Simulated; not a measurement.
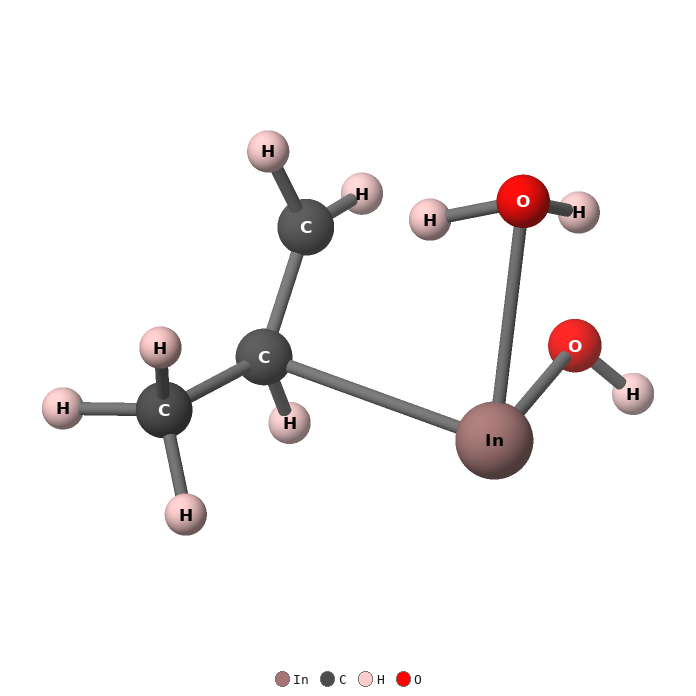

The picture shows the input geometry.

The calculation was set up as follows.

```yaml
crystal:
  periodic: [false, false, false]
  atoms:
    - {symbol: In, position_ang: [1.170422, 1.204268, 0.878061]}
    - {symbol: C, position_ang: [0.118857, -0.964490, 0.062615]}
    - {symbol: C, position_ang: [-0.184036, -1.777343, 1.282352]}
    - {symbol: C, position_ang: [-0.805088, -0.315757, -0.686330]}
    - {symbol: H, position_ang: [-0.800042, 1.030522, -0.270665]}
    - {symbol: O, position_ang: [1.400408, 1.743822, -1.170993]}
    - {symbol: O, position_ang: [-0.858930, 2.044649, -0.101163]}
    - {symbol: H, position_ang: [1.124785, -1.066130, -0.365571]}
    - {symbol: H, position_ang: [0.623191, -1.724467, 2.027244]}
    - {symbol: H, position_ang: [-1.122862, -1.462623, 1.760731]}
    - {symbol: H, position_ang: [-0.294646, -2.835790, 0.987257]}
    - {symbol: H, position_ang: [-1.865495, -0.340712, -0.415083]}
    - {symbol: H, position_ang: [-0.520863, 0.071267, -1.669129]}
    - {symbol: H, position_ang: [2.248647, 2.044725, -1.513500]}
    - {symbol: H, position_ang: [-0.234448, 2.348059, -0.805926]}
basis:
  gaussian: {orbitals: def2-SVP}
hamiltonian: {xc: pbe0, dispersion: d4}
saddle:
  f_tol: 0.03
  max_steps: 150
  mode_guess:
    - [-0.4481, 0.7764, -0.1817]
    - [-0.4133, -0.8523, -0.3205]
    - [0.0000, 0.0000, 0.0000]
    - [-0.0036, -0.9555, -0.2950]
    - [0.8650, 1.0314, 0.7972]
    - [0.0000, 0.0000, 0.0000]
    - [0.0000, 0.0000, 0.0000]
    - [0.0000, 0.0000, 0.0000]
    - [0.0000, 0.0000, 0.0000]
    - [0.0000, 0.0000, 0.0000]
    - [0.0000, 0.0000, 0.0000]
    - [0.0000, 0.0000, 0.0000]
    - [0.0000, 0.0000, 0.0000]
    - [0.0000, 0.0000, 0.0000]
    - [0.0000, 0.0000, 0.0000]
```

Output (its end):

```
mean field -12511.55480007 eV, -459.7911582663 hartree, gradient 1.1e-6 eV, S^2 0.000000; 0 other end points of the search recorded, 0 dependent functions left out
the calculation of the forces begins
reference -12511.55484231 eV, -459.7911598184 hartree; 32, 32 occupied and 109, 109 virtual orbitals, 1635 factors
saddle step 150: F+E_penalty+E_count = -12511.75795145 eV  max|allowed force component| = 9.589e-2 eV/Å  curvature = +0.0161 eV/Å²  mode residual = 3.48e-1 eV/Å²  Δτ_max = 0.0550 Å  (1 rotations, 4 force calls, 76 SCF iters)  cluster: 3 rotations left out, max|force component along them| = 8.179e-8 eV/Å
Error: the saddle search did not converge after 150 steps: max|allowed force component| = 9.59e-2 eV/Å (threshold 3.0e-2). At the last step the curvature along the mode is +0.016 eV/Å² (extrapolated from the last rotation, not read by a force call), not resolved as negative, so the search is still climbing. That curvature's residual is 3.48e-1 eV/Å². Where the curvature misses the negative of `saddle.curvature_tol` by less than that, a larger `saddle.rotation.max_rotations` or a tighter `saddle.rotation.residual_tol` may find a negative one. To go on, start nearer the saddle, give a better `saddle.mode_guess`, or set a larger `saddle.max_steps` (a set value also replaces the default of 250 for a search that goes on from a second negative curvature), or search again from the last step's geometry and mode. From 146 of its steps before the last this search moved with no negative curvature along its mode to follow. A search started from a geometry of this one does not count those moves and, where it converges, warns only of its own. With `saddle.order_check` unset, a search from the last step can check the order less strictly than this one. `saddle.order_check: true` asks for the full check and warns where it cannot tell. Where this run's directory can be resumed (`checkpoint.write`), a resume goes on for up to `saddle.max_steps` more
F+E_penalty+E_count at the last step = -12511.75795145 eV
to start another search from the last step: its geometry and its mode (saddle.mode_guess, Cartesian), with saddle.order_check: true (the message says why):
  atoms:
    - { symbol: In, position_ang: [4.36202718, 0.10253539, -0.37711631] }
    - { symbol: C, position_ang: [0.34661331, -0.12916373, 0.24491954] }
    - { symbol: C, position_ang: [-0.19005238, -1.38202871, 0.85505520] }
    - { symbol: C, position_ang: [0.49638348, 1.04306497, 0.86397107] }
    - { symbol: H, position_ang: [-4.15986020, 0.51302231, -2.48012277] }
    - { symbol: O, position_ang: [3.89922779, 0.72648027, 1.49921115] }
    - { symbol: O, position_ang: [-4.74420415, 0.49235323, -3.24524390] }
    - { symbol: H, position_ang: [0.64076148, -0.20534784, -0.81114307] }
    - { symbol: H, position_ang: [0.55704332, -2.19361714, 0.83009402] }
    - { symbol: H, position_ang: [-0.48902961, -1.22112488, 1.90161371] }
    - { symbol: H, position_ang: [-1.06483391, -1.76030688, 0.30005947] }
    - { symbol: H, position_ang: [0.22032192, 1.17402322, 1.91567130] }
    - { symbol: H, position_ang: [0.90818955, 1.91512622, 0.35024580] }
    - { symbol: H, position_ang: [3.36843133, 0.22693129, 2.12835424] }
    - { symbol: H, position_ang: [-4.15111911, 0.69805228, -3.97566946] }
  mode_guess:
    - [-0.21780610, -0.11370870, 0.00631936]
    - [-0.01915502, -0.11099304, -0.04699817]
    - [0.01342156, -0.09275959, 0.01190653]
    - [-0.05470784, -0.08580600, -0.08696112]
    - [0.40892090, 0.32302415, 0.14351713]
    - [-0.07406355, 0.19529346, -0.06846984]
    - [0.29524923, -0.05926448, 0.23915549]
    - [-0.01460827, -0.14573119, -0.04308590]
    - [0.04184426, -0.06619938, 0.05477422]
    - [0.00547265, -0.04302866, 0.00177879]
    - [0.02659732, -0.14535252, 0.02933338]
    - [-0.07121047, -0.06977334, -0.09330821]
    - [-0.07842541, -0.09126298, -0.11293036]
    - [-0.33286164, 0.37447700, -0.14535634]
    - [0.07133238, 0.13108526, 0.11032503]
  order_check: true
```

The run did not converge.

The run behind this (15 atoms in its input) lasted 15 min of wall time on one NVIDIA H100 GPU, with 2 threads (processor not recorded). The GPU was shared with other jobs. The program was a development build.
